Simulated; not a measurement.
# AlFH5Si with multiplicity 2: reaction (atom abstraction by a radical), part 2 of 4

How high is the barrier for the reaction (atom abstraction by a radical)? Relax the two ends, then run a nudged elastic band between them. Meant to form: F2–Si5; to break: Al1–F2. The start is a guess near the saddle point, from which both ends are pulled out.

UKS B3LYP/def2-SVP. Earlier steps stand in the parts before.

**4. A restrained relaxation towards end B**

Springs on the bonds that form and break draw the guess towards this end; the thresholds are loose.

input.yaml

```yaml
crystal:
  periodic: [false, false, false]
  atoms:
    - { symbol: Al, position_ang: [0.0, 0.0, 0.0] }
    - { symbol: F, position_ang: [0.0, 0.0, 1.94] }
    - { symbol: H, position_ang: [1.351, 0.0, -0.78] }
    - { symbol: H, position_ang: [-1.351, 0.0, -0.78] }
    - { symbol: Si, position_ang: [0.0, 0.0, 3.83] }
    - { symbol: H, position_ang: [-0.7436, -1.1581, 4.3174] }
    - { symbol: H, position_ang: [1.3747, -0.0649, 4.3174] }
    - { symbol: H, position_ang: [-0.6311, 1.223, 4.3174] }
magnetization:
  spin_polarized: true
  initial_magnetization: 1
basis:
  gaussian: { orbitals: def2-SVP }
hamiltonian:
  xc: b3lyp
relax:
  f_tol: 0.15
  max_steps: 25
  restrain:
    - { distance: [1, 4], at: 1.59, k: 30.0 }
    - { distance: [0, 1], at: 2.89, k: 30.0 }
```

Started as:

```console
dft run input.yaml --threads 2 --pin off --max-ram 3072MiB --backend cpu --events-out ev --progress --plain --runs-dir out
```

The log of the run:

```text
Warning: RAYON_NUM_THREADS=2 ignored (pool sized by the plan → 2); use --threads N
The last accepted step is kept in <dir> (removed where the run ends without a failure and the disk answers)
Engine: dft, aarch64-unknown-linux-gnu
Functional definition: B3LYP
  parameter a0 = 0.2
  parameter ax = 0.72
  parameter ac = 0.81
  exchange = (1 - a0 - ax)*slater_x + ax*b88_x + a0*exact_x
  correlation = (1 - ac)*vwn_rpa_c + ac*lyp_c
753 factors; integrals over basis functions are off by at most 5.8e-4 eV
mean field evaluation 1: about -17264.0609 eV, gradient 2.0e1 eV
mean field evaluation 2: about -17262.4264 eV, gradient 3.3e1 eV
mean field evaluation 4: about -17265.8730 eV, gradient 9.3e-1 eV
mean field evaluation 8: about -17265.8879 eV, gradient 2.1e-2 eV
mean field evaluation 16: about -17265.8879 eV, gradient 8.4e-5 eV
mean field evaluation 32: about -17265.6397 eV, gradient 3.7e0 eV
mean field -17265.88789645 eV, -634.5096769552 hartree, gradient 8.3e-8 eV, S^2 0.751649; 3 other end points of the search recorded, 0 dependent functions left out
the calculation of the forces begins
reference -17265.88817939 eV, -634.5096873532 hartree; 21, 20 occupied and 54, 55 virtual orbitals, 753 factors
relax step   1: F+E_penalty+E_count = -17265.88789645 eV  Δ(F+E_penalty+E_count) = +0.000e0 eV  max|allowed force component| = 9.551e-1 eV/Å  E_restraint = 14.88750000 eV  max|allowed force component, restraints' pulls added| = 3.678e1 eV/Å  Δτ_max = 0.0000 Å  (119 SCF iters, accepted)
  distance F 1 - Si 4 = 1.8900 Å
  distance Al 0 - F 1 = 1.9400 Å
these checks for a lower state are left out or cut short: starts, cluster_reference, orbital_swaps, neighbouring_geometries, increment
753 factors; integrals over basis functions are off by at most 6.2e-4 eV
mean field -17265.87426734 eV, -634.5091760950 hartree, gradient 3.9e-6 eV, S^2 0.751024; 0 other end points of the search recorded, 0 dependent functions left out
the calculation of the forces begins
reference -17265.87455055 eV, -634.5091865027 hartree; 21, 20 occupied and 54, 55 virtual orbitals, 753 factors
relax step   2: F+E_penalty+E_count = -17265.87426734 eV  Δ(F+E_penalty+E_count) = +1.363e-2 eV  max|allowed force component| = 1.345e0 eV/Å  E_restraint = 5.13581281 eV  max|allowed force component, restraints' pulls added| = 2.250e1 eV/Å  Δτ_max = 0.1997 Å  (49 SCF iters, accepted)
  distance F 1 - Si 4 = 1.7265 Å
  distance Al 0 - F 1 = 2.3210 Å
these checks for a lower state are left out or cut short: starts, cluster_reference, orbital_swaps, neighbouring_geometries, increment
753 factors; integrals over basis functions are off by at most 6.0e-4 eV
mean field -17265.74115031 eV, -634.5042841343 hartree, gradient 1.3e-5 eV, S^2 0.750821; 0 other end points of the search recorded, 0 dependent functions left out
the calculation of the forces begins
reference -17265.74143469 eV, -634.5042945850 hartree; 21, 20 occupied and 54, 55 virtual orbitals, 753 factors
relax step   3: F+E_penalty+E_count = -17265.74115031 eV  Δ(F+E_penalty+E_count) = +1.331e-1 eV  max|allowed force component| = 3.395e0 eV/Å  E_restraint = 0.80870951 eV  max|allowed force component, restraints' pulls added| = 5.219e0 eV/Å  Δτ_max = 0.1948 Å  (35 SCF iters, accepted)
  distance F 1 - Si 4 = 1.5457 Å
  distance Al 0 - F 1 = 2.6621 Å
these checks for a lower state are left out or cut short: starts, cluster_reference, orbital_swaps, neighbouring_geometries, increment
753 factors; integrals over basis functions are off by at most 6.3e-4 eV
mean field evaluation 64: about -17266.1780 eV, gradient 5.3e-2 eV
mean field -17266.18298470 eV, -634.5205212486 hartree, gradient 1.5e-5 eV, S^2 0.750952; 0 other end points of the search recorded, 0 dependent functions left out
the calculation of the forces begins
reference -17266.18327393 eV, -634.5205318776 hartree; 21, 20 occupied and 54, 55 virtual orbitals, 753 factors
relax step   4: F+E_penalty+E_count = -17266.18298470 eV  Δ(F+E_penalty+E_count) = -4.418e-1 eV  max|allowed force component| = 1.161e0 eV/Å  E_restraint = 0.02095147 eV  max|allowed force component, restraints' pulls added| = 7.938e-1 eV/Å  Δτ_max = 0.1948 Å  (32 SCF iters, accepted)
  distance F 1 - Si 4 = 1.6017 Å
  distance Al 0 - F 1 = 2.8545 Å
these checks for a lower state are left out or cut short: starts, cluster_reference, orbital_swaps, neighbouring_geometries, increment
753 factors; integrals over basis functions are off by at most 6.3e-4 eV
mean field -17266.46078066 eV, -634.5307300616 hartree, gradient 1.7e-5 eV, S^2 0.751174; 0 other end points of the search recorded, 0 dependent functions left out
the calculation of the forces begins
reference -17266.46107198 eV, -634.5307407676 hartree; 21, 20 occupied and 54, 55 virtual orbitals, 753 factors
relax step   5: F+E_penalty+E_count = -17266.46078066 eV  Δ(F+E_penalty+E_count) = -2.778e-1 eV  max|allowed force component| = 8.553e-1 eV/Å  E_restraint = 0.00698613 eV  max|allowed force component, restraints' pulls added| = 5.651e-1 eV/Å  Δτ_max = 0.1874 Å  (32 SCF iters, accepted)
  distance F 1 - Si 4 = 1.6111 Å
  distance Al 0 - F 1 = 2.8856 Å
these checks for a lower state are left out or cut short: starts, cluster_reference, orbital_swaps, neighbouring_geometries, increment
753 factors; integrals over basis functions are off by at most 6.3e-4 eV
mean field -17266.56266875 eV, -634.5344743802 hartree, gradient 1.8e-5 eV, S^2 0.751444; 0 other end points of the search recorded, 0 dependent functions left out
the calculation of the forces begins
reference -17266.56295927 eV, -634.5344850564 hartree; 21, 20 occupied and 54, 55 virtual orbitals, 753 factors
relax step   6: F+E_penalty+E_count = -17266.56266875 eV  Δ(F+E_penalty+E_count) = -1.019e-1 eV  max|allowed force component| = 9.143e-1 eV/Å  E_restraint = 0.01860854 eV  max|allowed force component, restraints' pulls added| = 6.108e-1 eV/Å  Δτ_max = 0.2000 Å  (28 SCF iters, accepted)
  distance F 1 - Si 4 = 1.6180 Å
  distance Al 0 - F 1 = 2.9114 Å
these checks for a lower state are left out or cut short: starts, cluster_reference, orbital_swaps, neighbouring_geometries, increment
753 factors; integrals over basis functions are off by at most 6.3e-4 eV
mean field -17266.60304012 eV, -634.5359580005 hartree, gradient 6.7e-6 eV, S^2 0.751438; 0 other end points of the search recorded, 0 dependent functions left out
the calculation of the forces begins
reference -17266.60333103 eV, -634.5359686914 hartree; 21, 20 occupied and 54, 55 virtual orbitals, 753 factors
relax step   7: F+E_penalty+E_count = -17266.60304012 eV  Δ(F+E_penalty+E_count) = -4.037e-2 eV  max|allowed force component| = 7.275e-1 eV/Å  E_restraint = 0.01888472 eV  max|allowed force component, restraints' pulls added| = 3.555e-1 eV/Å  Δτ_max = 0.0712 Å  (28 SCF iters, accepted)
  distance F 1 - Si 4 = 1.6247 Å
  distance Al 0 - F 1 = 2.8976 Å
these checks for a lower state are left out or cut short: starts, cluster_reference, orbital_swaps, neighbouring_geometries, increment
753 factors; integrals over basis functions are off by at most 6.4e-4 eV
mean field evaluation 96: about -17266.6982 eV, gradient 3.6e-3 eV
mean field -17266.69816888 eV, -634.5394539179 hartree, gradient 9.1e-6 eV, S^2 0.751351; 0 other end points of the search recorded, 0 dependent functions left out
the calculation of the forces begins
reference -17266.69845790 eV, -634.5394645394 hartree; 21, 20 occupied and 54, 55 virtual orbitals, 753 factors
relax step   8: F+E_penalty+E_count = -17266.69816888 eV  Δ(F+E_penalty+E_count) = -9.513e-2 eV  max|allowed force component| = 9.511e-1 eV/Å  E_restraint = 0.01421016 eV  max|allowed force component, restraints' pulls added| = 3.269e-1 eV/Å  Δτ_max = 0.2000 Å  (28 SCF iters, accepted)
  distance F 1 - Si 4 = 1.6203 Å
  distance Al 0 - F 1 = 2.8955 Å
these checks for a lower state are left out or cut short: starts, cluster_reference, orbital_swaps, neighbouring_geometries, increment
753 factors; integrals over basis functions are off by at most 6.4e-4 eV
mean field -17266.74291710 eV, -634.5410983849 hartree, gradient 8.0e-6 eV, S^2 0.751260; 0 other end points of the search recorded, 0 dependent functions left out
the calculation of the forces begins
reference -17266.74320489 eV, -634.5411089607 hartree; 21, 20 occupied and 54, 55 virtual orbitals, 753 factors
relax step   9: F+E_penalty+E_count = -17266.74291710 eV  Δ(F+E_penalty+E_count) = -4.475e-2 eV  max|allowed force component| = 9.623e-1 eV/Å  E_restraint = 0.01394790 eV  max|allowed force component, restraints' pulls added| = 2.764e-1 eV/Å  Δτ_max = 0.2000 Å  (28 SCF iters, accepted)
  distance F 1 - Si 4 = 1.6204 Å
  distance Al 0 - F 1 = 2.8871 Å
these checks for a lower state are left out or cut short: starts, cluster_reference, orbital_swaps, neighbouring_geometries, increment
753 factors; integrals over basis functions are off by at most 6.6e-4 eV
mean field -17266.74697713 eV, -634.5412475880 hartree, gradient 3.7e-5 eV, S^2 0.751195; 0 other end points of the search recorded, 0 dependent functions left out
the calculation of the forces begins
reference -17266.74726529 eV, -634.5412581776 hartree; 21, 20 occupied and 54, 55 virtual orbitals, 753 factors
relax step  10: F+E_penalty+E_count = -17266.74697713 eV  Δ(F+E_penalty+E_count) = -4.060e-3 eV  max|allowed force component| = 1.054e0 eV/Å  E_restraint = 0.01232798 eV  max|allowed force component, restraints' pulls added| = 6.753e-2 eV/Å  Δτ_max = 0.0502 Å  (25 SCF iters, accepted)
  distance F 1 - Si 4 = 1.6178 Å
  distance Al 0 - F 1 = 2.8830 Å
753 factors; integrals over basis functions are off by at most 6.6e-4 eV
mean field -17266.74697713 eV, -634.5412475880 hartree, gradient 3.7e-5 eV, S^2 0.751195; 1 other end points of the search recorded, 0 dependent functions left out
the calculation of the forces begins
reference -17266.74726529 eV, -634.5412581776 hartree; 21, 20 occupied and 54, 55 virtual orbitals, 753 factors
Total energy: -17266.74726529 eV, -634.5412581776 hartree
Atom 0 at    -0.000667     0.607264    -0.495336 Å, force     0.000051    -0.127397     0.198904 eV/Å
Atom 1 at     0.006115    -0.209972     2.269359 Å, force     0.004610    -0.022339    -1.053561 eV/Å
Atom 2 at     1.371631    -0.186693    -0.755655 Å, force    -0.002963     0.030306     0.007084 eV/Å
Atom 3 at    -1.373580    -0.189295    -0.744048 Å, force     0.002653     0.030480     0.006161 eV/Å
Atom 4 at     0.000673    -0.041617     3.878357 Å, force    -0.007814     0.095948     0.858558 eV/Å
Atom 5 at    -0.765645    -1.174583     4.457312 Å, force     0.001674    -0.001206    -0.007830 eV/Å
Atom 6 at     1.409410    -0.060660     4.349499 Å, force    -0.001311    -0.001433    -0.005884 eV/Å
Atom 7 at    -0.647937     1.255556     4.202711 Å, force     0.003099    -0.004359    -0.003432 eV/Å
Dipole moment:    -0.000529     0.107288     0.537216 e Å
```

It took 26 s on 2 threads of Arm Neoverse V1, shared host; peak memory 0.2 GiB.

Relaxation path:

| step | energy from step 1 (eV) | largest force component (eV/Å) |
| --- | --- | --- |
| 1 | 0.0000 | 0.9551 |
| 2 | 0.0136 | 1.3453 |
| 3 | 0.1467 | 3.3949 |
| 4 | -0.2951 | 1.1606 |
| 5 | -0.5729 | 0.8553 |
| 6 | -0.6748 | 0.9143 |
| 7 | -0.7151 | 0.7275 |
| 8 | -0.8103 | 0.9511 |
| 9 | -0.8550 | 0.9623 |
| 10 | -0.8591 | 1.0536 |

Step 1 is the start. Energies and forces in the table leave out the springs, which the log lists apart; the run stops on the force with the springs' pull added.

After: Bond lengths: Al1–H3 1.607 Å, Al1–H4 1.607 Å, F2–Si5 1.618 Å, Si5–H6 1.485 Å, Si5–H7 1.486 Å, Si5–H8 1.486 Å. Angles: H3–Al1–H4 117.4°, F2–Si5–H6 108.1°, F2–Si5–H7 108.1°, F2–Si5–H8 108.0°, H6–Si5–H7 110.8°, H6–Si5–H8 110.8°, H7–Si5–H8 110.8°.

Pairs that crossed the distance rule for bonds on the way: moved apart Al1–F2.

**5. End point B**

It starts where the restrained run ended.

input.yaml

```yaml
crystal:
  periodic: [false, false, false]
  atoms:
    - { symbol: Al, position_ang: [-0.000667, 0.607264, -0.495336] }
    - { symbol: F, position_ang: [0.006115, -0.209972, 2.269359] }
    - { symbol: H, position_ang: [1.371631, -0.186693, -0.755655] }
    - { symbol: H, position_ang: [-1.37358, -0.189295, -0.744048] }
    - { symbol: Si, position_ang: [0.000673, -0.041617, 3.878357] }
    - { symbol: H, position_ang: [-0.765645, -1.174583, 4.457312] }
    - { symbol: H, position_ang: [1.40941, -0.06066, 4.349499] }
    - { symbol: H, position_ang: [-0.647937, 1.255556, 4.202711] }
magnetization:
  spin_polarized: true
  initial_magnetization: 1
basis:
  gaussian: { orbitals: def2-SVP }
hamiltonian:
  xc: b3lyp
relax:
  f_tol: 0.03
  max_steps: 50
```

Started as:

```console
dft run input.yaml --threads 2 --pin off --max-ram 3072MiB --backend cpu --events-out ev --progress --plain --runs-dir out
```

The log of the run, shortened:

```text
Warning: RAYON_NUM_THREADS=2 ignored (pool sized by the plan → 2); use --threads N
[...]
Functional definition: B3LYP
[...]
756 factors; integrals over basis functions are off by at most 4.5e-4 eV
[...]
mean field -17266.74696001 eV, -634.5412469587 hartree, gradient 8.2e-5 eV, S^2 0.751195; 0 other end points of the search recorded, 0 dependent functions left out
[...]
reference -17266.74724859 eV, -634.5412575640 hartree; 21, 20 occupied and 54, 55 virtual orbitals, 756 factors
[...]
Atom 3 at    -1.365829    -0.024073    -0.427106 Å, force     0.016876     0.003078     0.006599 eV/Å
Atom 4 at    -0.005384    -0.045199     3.645274 Å, force     0.016257    -0.004861     0.026306 eV/Å
Atom 5 at    -0.706891    -1.153509     4.334870 Å, force     0.014479     0.017164    -0.022084 eV/Å
Atom 6 at     1.432355     0.023222     3.998463 Å, force    -0.027724    -0.000432    -0.014404 eV/Å
Atom 7 at    -0.695253     1.255292     3.800249 Å, force    -0.000625    -0.005737    -0.000060 eV/Å
Dipole moment:    -0.003989    -0.023987     0.996269 e Å
```

Wall time 26 s (2 threads of Arm Neoverse V1, shared host); peak memory 0.18 GiB.

Relaxation path:

| step | energy from step 1 (eV) | largest force component (eV/Å) |
| --- | --- | --- |
| 1 | 0.0000 | 1.0535 |
| 2 | -0.0869 | 0.8904 |
| 3 | -0.1348 | 0.7834 |
| 4 | -0.1943 | 0.2808 |
| 5 | -0.1997 | 0.0416 |
| 6 | -0.2005 | 0.0201 |
| 7 | -0.2007 | 0.0207 |
| 8 | -0.2020 | 0.0709 |
| 9 | -0.2035 | 0.2076 |
| 10 | -0.2065 | 0.0504 |
| 11 | -0.2070 | 0.0509 |
| 12 | -0.2079 | 0.0057 |
| 13 | -0.2085 | 0.0277 |

Step 1 is the start.

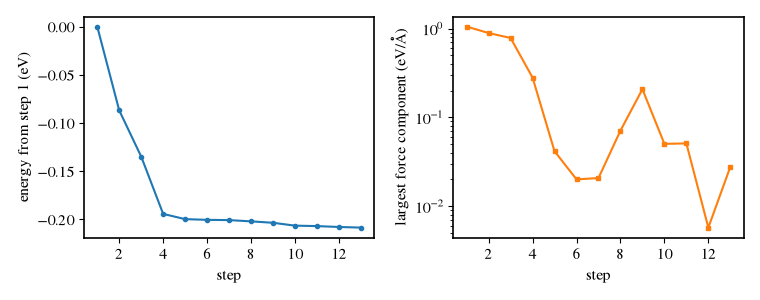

How energy and force went from step to step.

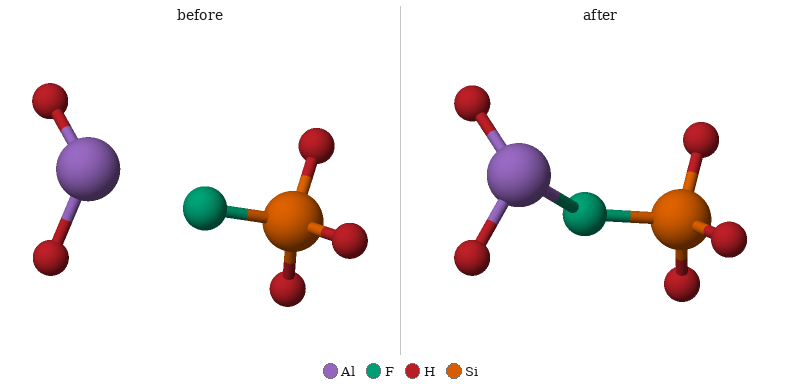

The structure before (left) and after (right), drawn at the same scale.

After: Bond lengths: Al1–F2 2.096 Å, Al1–H3 1.603 Å, Al1–H4 1.604 Å, F2–Si5 1.682 Å, Si5–H6 1.482 Å, Si5–H7 1.482 Å, Si5–H8 1.480 Å. Angles: Al1–F2–Si5 139.1°, F2–Al1–H3 97.0°, F2–Al1–H4 96.9°, H3–Al1–H4 118.8°, F2–Si5–H6 105.1°, F2–Si5–H7 106.4°, F2–Si5–H8 106.5°, H6–Si5–H7 112.5°, H6–Si5–H8 112.8°, H7–Si5–H8 112.7°.

Pairs that crossed the distance rule for bonds on the way: came closer Al1–F2.

(Part 2 of 4 ends here.)
